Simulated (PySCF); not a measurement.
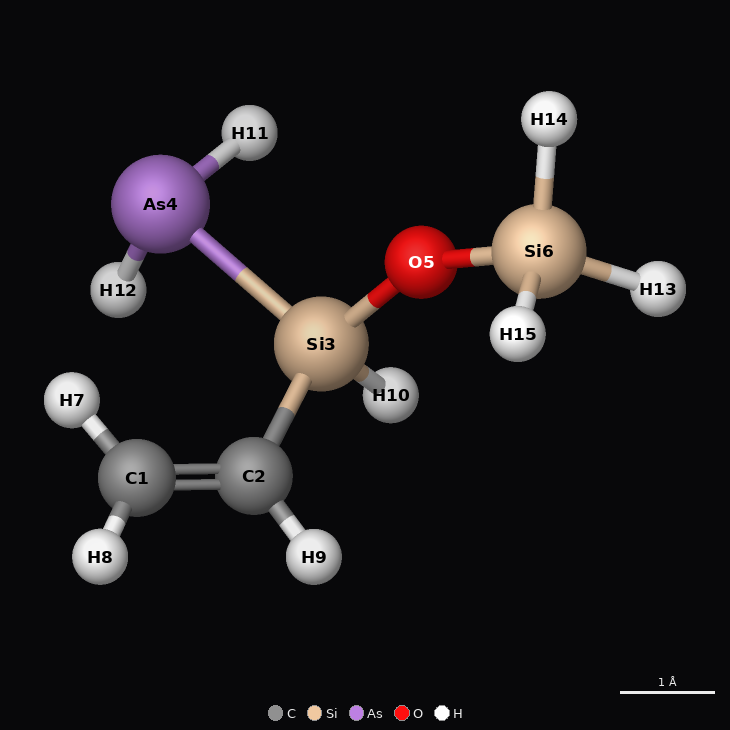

The geometry was computed by an optimisation with PBE0-D3(BJ)/def2-SVP. No frequency run is at hand to confirm it as a minimum.

Question: How are the neighbours of atom 2 arranged?

Answer: C2 has 3 neighbours (C1 at 1.34, Si3 at 1.87, H9 at 1.10 Å); the arrangement is trigonal planar.

Question: What is the geometry at O5?

Answer: O5 has 2 neighbours (Si3 at 1.66, Si6 at 1.65 Å); the arrangement is bent.

Question: How are the neighbours of atom 3 arranged?

Answer: Si3 has 4 neighbours (C2 at 1.87, As4 at 2.36, O5 at 1.66, H10 at 1.50 Å); the arrangement is tetrahedral.

Question: How are the neighbours of atom 1 arranged?

Answer: C1 has 3 neighbours (C2 at 1.34, H7 at 1.10, H8 at 1.10 Å); the arrangement is trigonal planar.

Question: What is the dihedral angle C1–C2–Si3–As4?

Answer: 11° in size, that is syn (eclipsed).

Time and hardware: the PBE0-D3(BJ)/def2-SVP geometry optimisation behind this (15 atoms in its input) needed 2.3 min (wall time) on one thread (processor not recorded).
